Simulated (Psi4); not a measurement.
**CH$_{5}$AlO$_{2}$ (charge +1): single-point calculation**

System: CH$_{5}$AlO$_{2}$, charge +1, multiplicity 2.
Method: MP2/def2-SVP, UHF (Psi4 1.11).

The geometry is that of the parent species in another charge or spin state. The geometry comes from this level: PBE0-D4/def2-TZVP.

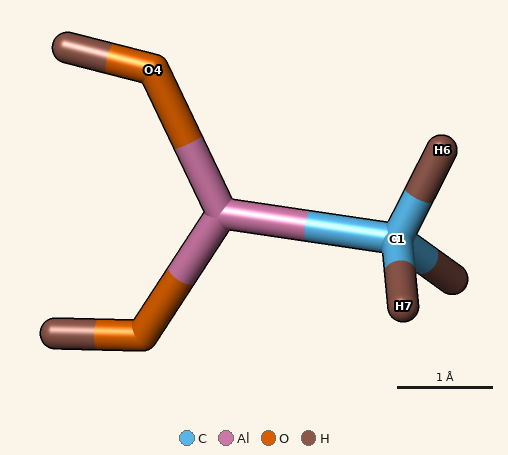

Fig. 1: The structure as given in the input (stick view, seen at a tilt; atoms are numbered from 1 in the order of the input). Sticks mark near contacts. Bond lengths as drawn: Al–C 1.93 Å, Al–O 1.70 Å, C–H 1.09 Å and H–O 0.95 Å.

## Input (calc.py)
```python
import psi4

psi4.set_memory(2200000000)
psi4.set_num_threads(1)
psi4.core.set_output_file('ch5alo2.out', False)

molecule = psi4.geometry("""
1 2
C     -0.04745102     2.09725585    -1.95414689
Al    -0.00243775    -0.57241694     0.53976247
O      1.80986630    -3.16126614    -0.01269896
O     -1.76451287    -0.24859347     3.20146062
H     -0.42891114     1.34614640    -3.84049040
H     -1.47521470     3.52152353    -1.51884848
H      1.78737856     3.04472673    -2.04978593
H      1.98105659    -4.57752139     1.09097669
H     -1.85975507    -1.44989237     4.54377088
units au
symmetry c1
no_reorient
no_com
""")

psi4.set_options({
    'basis': 'def2-SVP',
    'reference': 'uhf',
    'puream': True,
    'e_convergence': 1e-09,
    'd_convergence': 1e-08,
    'scf_type': 'pk',
    'num_frozen_docc': 8,
    'mp2_type': 'conv',
    'maxiter': 100,
})

energy_value = psi4.energy("mp2", molecule=molecule)
print(f'mp2 energy: {energy_value:.10f} Eh')
```

Hardware: 1 thread of Intel Xeon (Granite Rapids), 32 GiB of memory available, shared host.

Launched with:
```bash
python calc.py
```

## Log
```
=> Loading Basis Set <=

    Name: DEF2-SVP
    Role: ORBITAL
    Keyword: BASIS

         ---------------------------------------------------------
                                   SCF
                              UHF Reference
                        1 Threads,   2098 MiB Core
         ---------------------------------------------------------

  ==> Geometry <==

    Molecular point group: c1
    Full point group: C1

    Geometry (in Bohr), charge = 1, multiplicity = 2:

       Center              X                  Y                   Z               Mass
    ------------   -----------------  -----------------  -----------------  -----------------
         C           -0.047451020000     2.097255850000    -1.954146890000    12.000000000000
         AL          -0.002437750000    -0.572416940000     0.539762470000    26.981538530000
         O            1.809866300000    -3.161266140000    -0.012698960000    15.994914619570
         O           -1.764512870000    -0.248593470000     3.201460620000    15.994914619570
         H           -0.428911140000     1.346146400000    -3.840490400000     1.007825032230
         H           -1.475214700000     3.521523530000    -1.518848480000     1.007825032230
         H            1.787378560000     3.044726730000    -2.049785930000     1.007825032230
         H            1.981056590000    -4.577521390000     1.090976690000     1.007825032230
         H           -1.859755070000    -1.449892370000     4.543770880000     1.007825032230

  Running in c1 symmetry.

  Rotational constants: A =      0.21331  B =      0.16314  C =      0.09404 [cm^-1]
  Rotational constants: A =   6394.97239  B =   4890.76223  C =   2819.32040 [MHz]
  Nuclear repulsion =  158.332931051977283

  Charge       = 1
  Multiplicity = 2
  Electrons    = 39
  Nalpha       = 20
  Nbeta        = 19

  ==> Algorithm <==

  SCF Algorithm Type is PK.
  DIIS enabled.
  MOM disabled.
  Fractional occupation disabled.
  Guess Type is SAD.
  Energy threshold   = 1.00e-09
  Density threshold  = 1.00e-08
  Integral threshold = 1.00e-12

  ==> Primary Basis <==

  Basis Set: DEF2-SVP
    Blend: DEF2-SVP
    Number of shells: 41
    Number of basis functions: 85
    Number of Cartesian functions: 89
    Spherical Harmonics?: true
    Max angular momentum: 2

  ==> Integral Setup <==

  Using in-core PK algorithm.
   Calculation information:
      Number of atoms:                   9
      Number of AO shells:              41
      Number of primitives:             79
      Number of atomic orbitals:        89
      Number of basis functions:        85

      Integral cutoff                 1.00e-12
      Number of threads:                 1

  Performing in-core PK
  Using 13362680 doubles for integral storage.
  We computed 332877 shell quartets total.
  Whereas there are 371091 unique shell quartets.

  ==> DiskJK: Disk-Based J/K Matrices <==

    J tasked:                  Yes
    K tasked:                  Yes
    wK tasked:                  No
    Memory [MiB]:             1573
    Schwarz Cutoff:          1E-12

  Minimum eigenvalue in the overlap matrix is 1.3560590573E-02.
  Reciprocal condition number of the overlap matrix is 2.5689550693E-03.
    Using symmetric orthogonalization.

  ==> Pre-Iterations <==

  SCF Guess: Superposition of Atomic Densities via on-the-fly atomic UHF (no occupation information).

   -------------------------
    Irrep   Nso     Nmo
   -------------------------
     A         85      85
   -------------------------
    Total      85      85
   -------------------------

  ==> Iterations <==

                        Total Energy        Delta E     RMS |[F,P]|

   @UHF iter SAD:  -430.89846617398473   -4.30898e+02   0.00000e+00
   @UHF iter   1:  -431.75359493553145   -8.55129e-01   7.79730e-03 DIIS/ADIIS
   @UHF iter   2:  -431.87953538188083   -1.25940e-01   5.10223e-03 DIIS/ADIIS
   @UHF iter   3:  -431.94833852557889   -6.88031e-02   5.41155e-04 DIIS/ADIIS
   @UHF iter   4:  -431.95010751953004   -1.76899e-03   9.50044e-05 DIIS
   @UHF iter   5:  -431.95019413042462   -8.66109e-05   3.69449e-05 DIIS
   @UHF iter   6:  -431.95021107017368   -1.69397e-05   1.67496e-05 DIIS
   @UHF iter   7:  -431.95021530189092   -4.23172e-06   7.15830e-06 DIIS
   @UHF iter   8:  -431.95021600565099   -7.03760e-07   2.97730e-06 DIIS
   @UHF iter   9:  -431.95021609058369   -8.49327e-08   1.20993e-06 DIIS
   @UHF iter  10:  -431.95021610638173   -1.57980e-08   4.69392e-07 DIIS
   @UHF iter  11:  -431.95021610916444   -2.78271e-09   1.19495e-07 DIIS
   @UHF iter  12:  -431.95021610932974   -1.65301e-10   3.99825e-08 DIIS
   @UHF iter  13:  -431.95021610935390   -2.41585e-11   1.68022e-08 DIIS
   @UHF iter  14:  -431.95021610936033   -6.42331e-12   8.82868e-09 DIIS
  Energy and wave function converged.

  ==> Post-Iterations <==

   @Spin Contamination Metric:   5.461422956E-03
   @S^2 Expected:                7.500000000E-01
   @S^2 Observed:                7.554614230E-01
   @S   Expected:                5.000000000E-01
   @S   Observed:                5.000000000E-01

    Orbital Energies [Eh]
    ---------------------

    Alpha Occupied:

       1A    -58.740452     2A    -20.721060     3A    -20.720656
       4A    -11.552478     5A     -5.169162     6A     -3.491278
       7A     -3.487274     8A     -3.484683     9A     -1.474467
      10A     -1.463089    11A     -1.273342    12A     -0.905190
      13A     -0.877926    14A     -0.865849    15A     -0.849501
      16A     -0.827674    17A     -0.730866    18A     -0.693892
      19A     -0.679840    20A     -0.672844

    Alpha Virtual:

      21A     -0.097906    22A     -0.084327    23A     -0.004153
      24A      0.000285    25A      0.022779    26A      0.035315
      27A      0.068547    28A      0.111874    29A      0.113200
      30A      0.138527    31A      0.246352    32A      0.301634
      33A      0.329968    34A      0.333359    35A      0.411799
      36A      0.456087    37A      0.489839    38A      0.536574
      39A      0.603307    40A      0.620432    41A      0.636895
      42A      0.641900    43A      0.704059    44A      0.739809
      45A      0.814867    46A      0.839931    47A      0.880414
      48A      1.084642    49A      1.130326    50A      1.131774
      51A      1.152715    52A      1.157952    53A      1.193484
      54A      1.267244    55A      1.281157    56A      1.425305
      57A      1.473210    58A      1.529096    59A      1.564564
      60A      1.599906    61A      1.747255    62A      1.758499
      63A      1.808765    64A      1.837401    65A      1.884637
      66A      1.931619    67A      1.967381    68A      2.242427
      69A      2.419768    70A      2.421902    71A      2.429309
      72A      2.441942    73A      2.722356    74A      2.873250
      75A      2.887962    76A      2.963001    77A      2.964133
      78A      2.981693    79A      3.061995    80A      3.164013
      81A      3.183717    82A      3.325104    83A      3.387883
      84A      3.926677    85A      3.951507

    Beta Occupied:

       1A    -58.737992     2A    -20.720008     3A    -20.719605
       4A    -11.533449     5A     -5.164570     6A     -3.485535
       7A     -3.483147     8A     -3.480941     9A     -1.470886
      10A     -1.459786    11A     -1.177826    12A     -0.876082
      13A     -0.864038    14A     -0.846016    15A     -0.835728
      16A     -0.730096    17A     -0.693031    18A     -0.677650
      19A     -0.671968

    Beta Virtual:

      20A     -0.317572    21A     -0.080410    22A     -0.072119
      23A      0.004653    24A      0.017915    25A      0.034894
      26A      0.041534    27A      0.084871    28A      0.116192
      29A      0.144954    30A      0.150715    31A      0.260097
      32A      0.319545    33A      0.342399    34A      0.362112
      35A      0.438990    36A      0.461434    37A      0.494453
      38A      0.543916    39A      0.621345    40A      0.643878
      41A      0.652386    42A      0.674067    43A      0.732281
      44A      0.742144    45A      0.828004    46A      0.846725
      47A      0.906532    48A      1.085872    49A      1.133225
      50A      1.149511    51A      1.156233    52A      1.162022
      53A      1.215653    54A      1.269412    55A      1.283517
      56A      1.432984    57A      1.476181    58A      1.530279
      59A      1.565222    60A      1.600865    61A      1.753009
      62A      1.763864    63A      1.837468    64A      1.841109
      65A      1.891065    66A      1.961078    67A      1.994066
      68A      2.280952    69A      2.422196    70A      2.430356
      71A      2.446887    72A      2.464826    73A      2.739989
      74A      2.874404    75A      2.889212    76A      2.978159
      77A      2.979068    78A      2.982813    79A      3.063087
      80A      3.165246    81A      3.185184    82A      3.328496
      83A      3.390138    84A      3.928310    85A      3.953061

    Final Occupation by Irrep:
              A
    DOCC [    19 ]
    SOCC [     1 ]
    NA   [    20 ]
    NB   [    19 ]

  @UHF Final Energy:  -431.95021610936033

   => Energetics <=

    Nuclear Repulsion Energy =            158.3329310519772832
    One-Electron Energy =                -904.2564173853451166
    Two-Electron Energy =                 313.9732702240074786
    Total Energy =                       -431.9502161093603263

  UHF NO Occupations:
  HONO-2 :   18  A 1.9996310
  HONO-1 :   19  A 1.9981523
  HONO-0 :   20  A 1.0000000
  LUNO+0 :   21  A 0.0018477
  LUNO+1 :   22  A 0.0003690
  LUNO+2 :   23  A 0.0003254
  LUNO+3 :   24  A 0.0001547

Computation Completed

Properties will be evaluated at   0.000000,   0.000000,   0.000000 [a0]

Properties computed using the SCF density matrix

 Multipole Moments:

 ------------------------------------------------------------------------------------
     Multipole            Electronic (a.u.)      Nuclear  (a.u.)        Total (a.u.)
 ------------------------------------------------------------------------------------

 L = 1.  Multiply by 2.5417464519 to convert [e a0] to [Debye]
 Dipole X            :         -0.0567701            0.0509848           -0.0057853
 Dipole Y            :         20.8894984          -20.2517791            0.6377193
 Dipole Z            :        -19.6214965           19.0277468           -0.5937497
 Magnitude           :                                                    0.8713542

 ------------------------------------------------------------------------------------

	total time  =          2 seconds =       0.03 minutes
 MINTS: Wrapper to libmints.

   Calculation information:
      Number of threads:                 1
      Number of atoms:                   9
      Number of AO shells:              41
      Number of SO shells:              41
      Number of primitives:             79
      Number of atomic orbitals:        89
      Number of basis functions:        85

      Number of irreps:                  1
      Integral cutoff                 1.00e-12
      Number of functions per irrep: [  85 ]

 OEINTS: Overlap, kinetic, potential, dipole, and quadrupole integrals
         stored in file 35.

      Computing two-electron integrals...done
      Computed 5769140 non-zero two-electron integrals.
        Stored in file 33.

  Module OCC Options:
  ----------------------------------------------------------------------------
  ACTIVE                        => (empty)
  BASIS_RELATIVISTIC            => (empty)
  BENCH                         => (empty)
  CACHELEVEL                    => (empty)
  CCL_ENERGY                    => (empty)
  CC_MAXITER                    => (empty)
  CC_TYPE                       => (empty)
  CEPA_OS_SCALE                 => (empty)
  CEPA_SOS_SCALE                => (empty)
  CEPA_SS_SCALE                 => (empty)
  CEPA_TYPE                     => (empty)
  CI_TYPE                       => (empty)
  CUBEPROP_BASIS_FUNCTIONS      => (empty)
  CUBEPROP_FILEPATH             => (empty)
  CUBEPROP_ISOCONTOUR_THRESHOLD => (empty)
  CUBEPROP_ORBITALS             => (empty)
  CUBEPROP_TASKS                => (empty)
  CUBIC_BASIS_TOLERANCE         => (empty)
  CUBIC_BLOCK_MAX_POINTS        => (empty)
  CUBIC_GRID_OVERAGE            => (empty)
  CUBIC_GRID_SPACING            => (empty)
  CUTOFF                        => (empty)
  DDX                           => (empty)
  DEBUG                         => (empty)
  DERTYPE                       => (empty)
  DF_BASIS_CC                   => (empty)
  DIE_IF_NOT_CONVERGED          => (empty)
  DIIS_MAX_VECS                 => (empty)
  DIIS_MIN_VECS                 => (empty)
  DKH_ORDER                     => (empty)
  DOCC                          => (empty)
  DO_DIIS                       => (empty)
  DO_LEVEL_SHIFT                => (empty)
  DO_SCS                        => (empty)
  DO_SOS                        => (empty)
  E3_SCALE                      => (empty)
  EA_POLES                      => (empty)
  EKT_EA                        => (empty)
  EKT_IP                        => (empty)
  EP_EA_POLES                   => (empty)
  EP_IP_POLES                   => (empty)
  EP_MAXITER                    => (empty)
  EXTERNAL_POTENTIAL_SYMMETRY   => (empty)
  E_CONVERGENCE                 => 1e-09           !
  FREEZE_CORE                   => (empty)
  FREEZE_CORE_POLICY            => (empty)
  FROZEN_DOCC                   => (empty)
  FROZEN_UOCC                   => (empty)
  INTEGRAL_PACKAGE              => (empty)
  IP_POLES                      => (empty)
  LEVEL_SHIFT                   => (empty)
  LITERAL_CFOUR                 => (empty)
  LS_THC_BASIS_TOLERANCE        => (empty)
  LS_THC_DF                     => (empty)
  LS_THC_PRUNING_SCHEME         => (empty)
  LS_THC_RADIAL_POINTS          => (empty)
  LS_THC_SPHERICAL_POINTS       => (empty)
  LS_THC_S_EPSILON              => (empty)
  LS_THC_WEIGHTS_TOLERANCE      => (empty)
  MAT_NUM_COLUMN_PRINT          => (empty)
  MAX_MOGRAD_CONVERGENCE        => (empty)
  MAX_RADIAL_MOMENT             => (empty)
  MBIS_D_CONVERGENCE            => (empty)
  MBIS_MAXITER                  => (empty)
  MBIS_PRUNING_SCHEME           => (empty)
  MBIS_RADIAL_POINTS            => (empty)
  MBIS_SPHERICAL_POINTS         => (empty)
  MOGRAD_DAMPING                => (empty)
  MOLDEN_WITH_VIRTUAL           => (empty)
  MO_MAXITER                    => (empty)
  MO_READ                       => (empty)
  MO_STEP_MAX                   => (empty)
  MO_WRITE                      => (empty)
  MP2_OS_SCALE                  => (empty)
  MP2_SOS_SCALE                 => (empty)
  MP2_SOS_SCALE2                => (empty)
  MP2_SS_SCALE                  => (empty)
  MP2_TYPE                      => CONV            !
  MP_TYPE                       => (empty)
  NAT_ORBS                      => (empty)
  NUM_FROZEN_DOCC               => 8               !
  NUM_FROZEN_UOCC               => (empty)
  NUM_GPUS                      => (empty)
  OCC_ORBS_PRINT                => (empty)
  OEPROP                        => (empty)
  OPT_METHOD                    => (empty)
  ORBITAL_OPTIMIZER_PACKAGE     => (empty)
  ORB_OPT                       => FALSE           !
  ORB_RESP_SOLVER               => (empty)
  ORTH_TYPE                     => (empty)
  OS_SCALE                      => (empty)
  PARENT_SYMMETRY               => (empty)
  PCG_BETA_TYPE                 => (empty)
  PCG_CONVERGENCE               => (empty)
  PCG_MAXITER                   => (empty)
  PCM                           => (empty)
  PE                            => (empty)
  PRINT                         => (empty)
  PRINT_NOONS                   => (empty)
  PROPERTIES                    => (empty)
  PROPERTIES_ORIGIN             => (empty)
  PUREAM                        => TRUE            !
  QC_MODULE                     => (empty)
  RAS1                          => (empty)
  RAS2                          => (empty)
  RAS3                          => (empty)
  RAS4                          => (empty)
  RELATIVISTIC                  => (empty)
  RELAXED                       => (empty)
  REMP_A                        => (empty)
  RESTRICTED_DOCC               => (empty)
  RESTRICTED_UOCC               => (empty)
  RMS_MOGRAD_CONVERGENCE        => (empty)
  R_CONVERGENCE                 => (empty)
  SCF_TYPE                      => PK              !
  SCREENING                     => (empty)
  SCS_TYPE                      => (empty)
  SOCC                          => (empty)
  SOS_TYPE                      => (empty)
  SPIN_SCALE_TYPE               => NONE            !
  SS_SCALE                      => (empty)
  SYMMETRIZE                    => (empty)
  TPDM_ABCD_TYPE                => (empty)
  WFN                           => (empty)
  WFN_TYPE                      => OMP2            !
  WRITER_FILE_LABEL             => (empty)
  ZORA_BASIS_TOLERANCE          => (empty)
  ZORA_NR_DEBUG                 => (empty)
  ZORA_PRUNING_SCHEME           => (empty)
  ZORA_RADIAL_POINTS            => (empty)
  ZORA_SPHERICAL_POINTS         => (empty)

 ==============================================================================
 ==============================================================================
 ==============================================================================

                             MP2

 ==============================================================================
 ==============================================================================
 ==============================================================================

	MO spaces per irreps...

	IRREP   FC   AOCC  BOCC  AVIR    BVIR  FV
	==========================================
	   A     8    12    11    65     66     0
	==========================================

	Computing MP2 energy using SCF MOs (Canonical MP2)...
	==============================================================================
	Nuclear Repulsion Energy (a.u.)    :   158.33293105197728
	SCF Energy (a.u.)                  :  -431.95021610936033
	REF Energy (a.u.)                  :  -431.95021610936033
	Alpha-Alpha Contribution (a.u.)    :    -0.07388554279210
	Alpha-Beta Contribution (a.u.)     :    -0.41599359957854
	Beta-Beta Contribution (a.u.)      :    -0.06410431441931
	Scaled_SS Correlation Energy (a.u.):    -0.04599661907047
	Scaled_OS Correlation Energy (a.u.):    -0.49919231949425
	SCS-MP2 Total Energy (a.u.)        :  -432.49540504792498
	SOS-MP2 Total Energy (a.u.)        :  -432.44940842885455
	SCSN-MP2 Total Energy (a.u.)       :  -432.19307825805242
	SCS-MP2-VDW Total Energy (a.u.)    :  -432.55168284542657
	SOS-PI-MP2 Total Energy (a.u.)     :  -432.53260714877030
	MP2 Correlation Energy (a.u.)      :    -0.55398345678994
	MP2 Total Energy (a.u.)            :  -432.50419956615025
	==============================================================================

	total time  =          1 seconds =       0.02 minutes
```

## Standard output
```
mp2 energy: -432.5041995662 Eh
```

## Results in brief

| quantity | value |
| --- | --- |
| outcome | converged |
| total energy | −432.504200 hartree |
| SCF energy | −431.950216 hartree |
| MP2 energy | −432.504200 hartree |
| correlation energy | −0.553983 hartree |
| basis functions | 85 |
| ⟨S²⟩ | 0.755 |
| wall time | 4.5 s |
| peak memory | 0.4 GiB |
